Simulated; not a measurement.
CH7AsSi and related structures: several calculations on one system

## 1. Relaxation

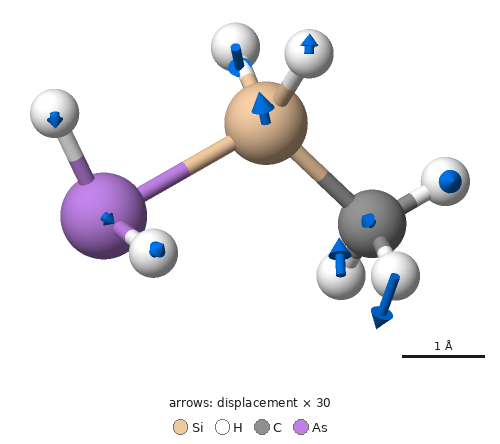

A relaxation of CH7AsSi. The starting structure is drawn; blue arrows show the displacements, magnified 30 times. The two geometries are superimposed by the best rigid fit.

A ball-and-stick model, seen at a tilt.

It is one of the separated products of a reaction.

All numbers below come from an electronic-structure code, RKS PBE0-D4/def2-TZVP. Set-up: force threshold 0.005 eV/Å; at most 200 steps.

Question: Which element moves most?

Answer: Hydrogen: up to 0.027 Å, against 0.014 Å for silicon.

Question: Describe the change and its energy.

Answer: The atom that moves furthest after the best rigid fit is an H atom (0.027 Å). By element the largest moves are H 0.027 Å, Si 0.014 Å, C 0.007 Å, As 0.006 Å. Near-neighbour distances that change, for instance: H–Si 1.494 → 1.488 Å, C–Si 1.866 → 1.872 Å. Over 3 geometry steps the energy falls by 0.07 kcal/mol. Largest force component: 0.28 eV/Å at the start, 0.0049 eV/Å at the end.

## 2. Relaxation

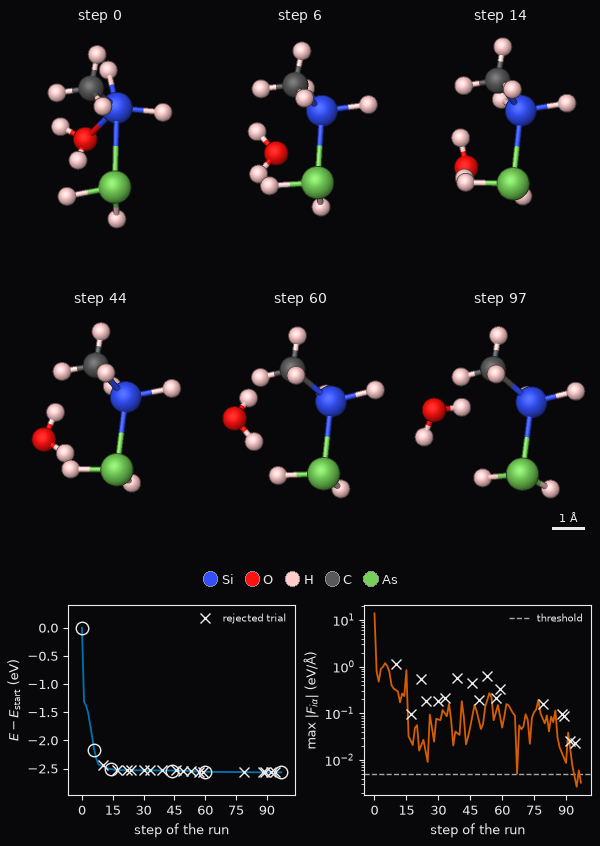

Frames of a relaxation of CH₉AsOSi (started from a transition state, displaced along its imaginary mode), marked on the history of the run. The picture is a ball-and-stick view, seen from a free direction.

Method: RKS PBE0-D4/def2-TZVP. (force threshold 0.005 eV/Å; at most 200 steps)

**Describe the path.**

An H atom moves most after the best rigid fit: 1.78 Å. By element the largest moves are H 1.78 Å, O 1.68 Å, Si 0.79 Å, As 0.28 Å, C 0.13 Å. Near-neighbour distances that change, for instance: O–Si 1.955 → 3.525 Å, As–Si 2.728 → 2.368 Å, H–O 0.798 → 0.960 Å, H–Si 1.551 → 1.494 Å. Bonds break, among them: O–Si (1.95 → 3.53 Å). Bond angles that change, for instance: H–Si–As 160.6° → 111.5°, C–Si–As 88.5° → 110.2°, H–Si–As 88.3° → 106.6°. The energy falls by 2.566 eV in 80 accepted moves (97 points after the start). Largest force component: 14 eV/Å at the start, 0.0033 eV/Å at the end. The line search rejected the trial steps at points 10, 17, 22, 24, 30, 33, 39, 46 and more of the run, counted from 0. Cost: 3.3 min on 8 threads of Arm Neoverse V2, on a shared host. From step 0 to 6: an H atom moves most (0.92 Å), energy −2.175 eV. From step 6 to 14: the O atom moves most (0.84 Å), energy −0.332 eV. From step 14 to 44: the O atom moves most (0.86 Å), energy −0.027 eV. From step 44 to 60: the O atom moves most (1.00 Å), energy −0.022 eV. From step 60 to 97: an H atom moves most (0.98 Å), energy −0.010 eV.

## 3. Reaction

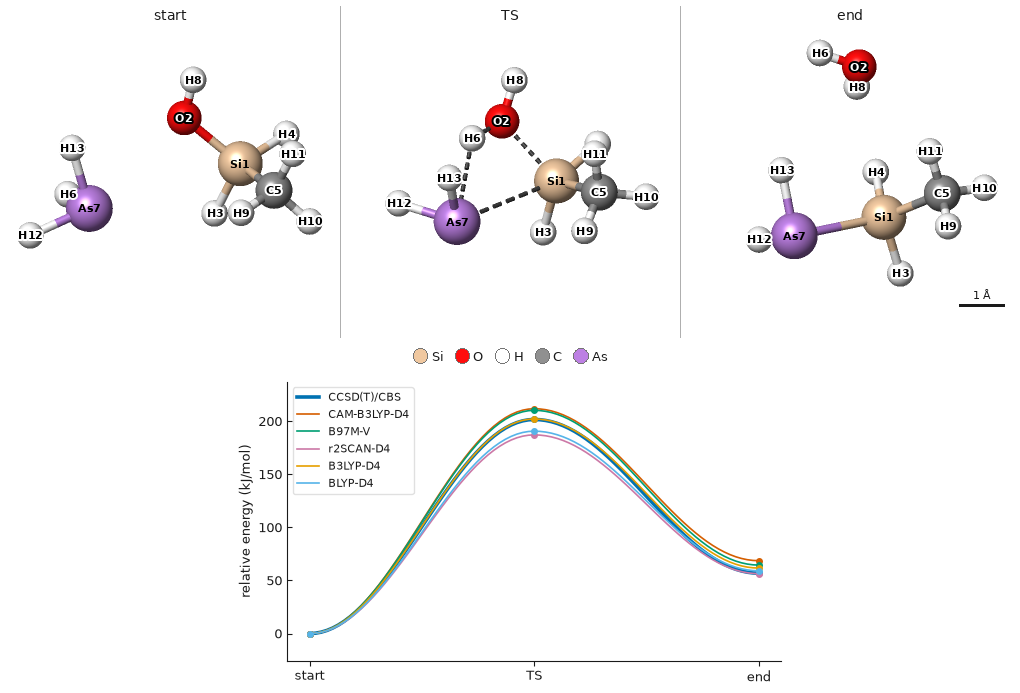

A reaction step of CH$_{9}$AsOSi, with its energy diagram. A ball-and-stick model, seen from a free direction. Dashed sticks mark bonds that form or break.

Stationary points at PBE0-D4/def2-TZVP, single-point energies with CCSD(T)/CBS, CAM-B3LYP-D4, B97M-V, r2SCAN-D4, B3LYP-D4, BLYP-D4 (def2-TZVPP where no basis is named). The energies are electronic, without zero-point or thermal terms, and both ends are the minima reached downhill from the saddle, with any fragments still in contact. CCSD(T)/CBS stands for a frozen-core estimate: MP2 correlation extrapolated from def2-TZVPP and def2-QZVPP, CCSD(T) minus MP2 from the smaller set.

What happens, and what does it cost?

Counted by bonded pieces, the start holds AsH₃ + CH₆OSi and the end holds CH₇AsSi + H₂O. From the start over the saddle to the end, bonds form: Si1–As7 (3.93 → 2.86 → 2.37 Å), O2–H6 (3.16 → 1.05 → 0.96 Å). Bonds break: Si1–O2 (1.66 → 1.83 → 3.53 Å), H6–As7 (1.52 → 2.13 → 4.19 Å). The saddle has one imaginary mode, 375i cm⁻¹. With CCSD(T)/CBS the barrier is 201.7 kJ/mol from the start and 144.8 kJ/mol from the end, and the end lies 56.9 kJ/mol above the start.

| level | barrier from the start (kJ/mol) | barrier from the end (kJ/mol) | the end less the start (kJ/mol) |
| --- | --- | --- | --- |
| CCSD(T)/CBS | 201.7 | 144.8 | 56.9 |
| CAM-B3LYP-D4 | 211.8 | 143.2 | 68.6 |
| B97M-V | 210.3 | 145.8 | 64.5 |
| r2SCAN-D4 | 187.1 | 130.7 | 56.4 |
| B3LYP-D4 | 202.1 | 140.4 | 61.7 |
| BLYP-D4 | 190.7 | 131.5 | 59.1 |

Against CCSD(T)/CBS, B3LYP-D4 comes closest on the barrier from the start (+0.5 kJ/mol) and r2SCAN-D4 misses most (−14.5 kJ/mol).

Limits of the set-up: the start holds two separate molecules, 3.2 Å apart at their closest, whose relative position is a soft coordinate.
